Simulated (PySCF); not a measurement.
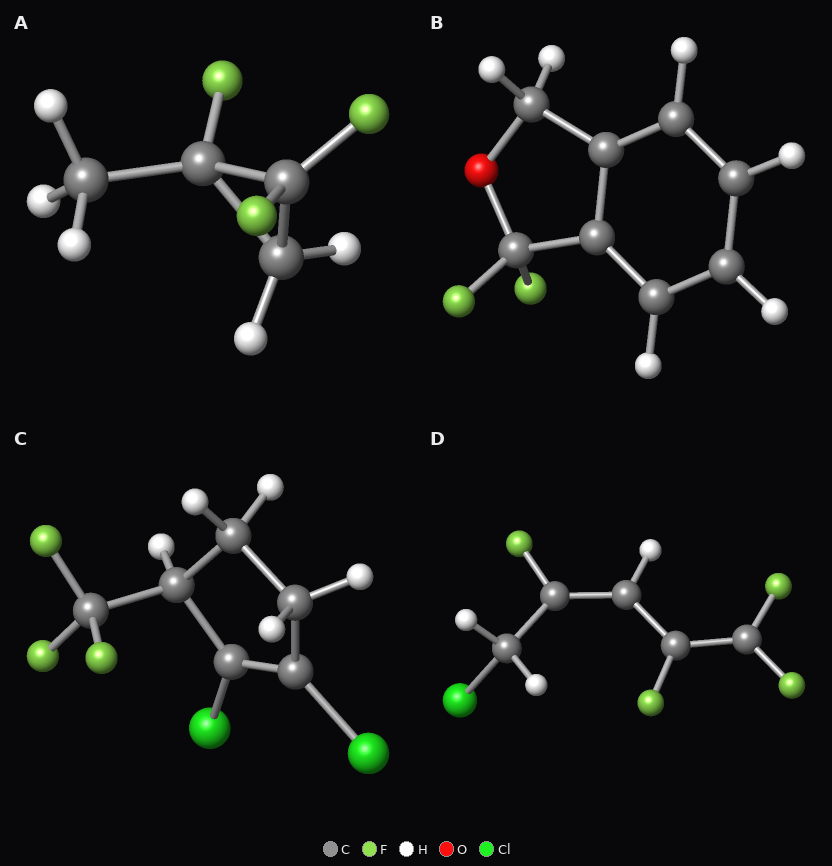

Simulated data, not a measurement (program: PySCF).

Match each picture to its SMILES.
(1) C[C@]1(F)CC1(F)F
(2) FC(F)=C(F)/C=C(/F)CCl
(3) FC(F)(F)[C@H]1CCC(Cl)=C1Cl
(4) FC1(F)OCc2ccccc21

Answer. A is (1), B is (4), C is (3), D is (2).

Timing: 4 timed runs behind this (inputs of 12 to 17 atoms) took 30 s to 13 min of wall time each, on one thread (processor not recorded).
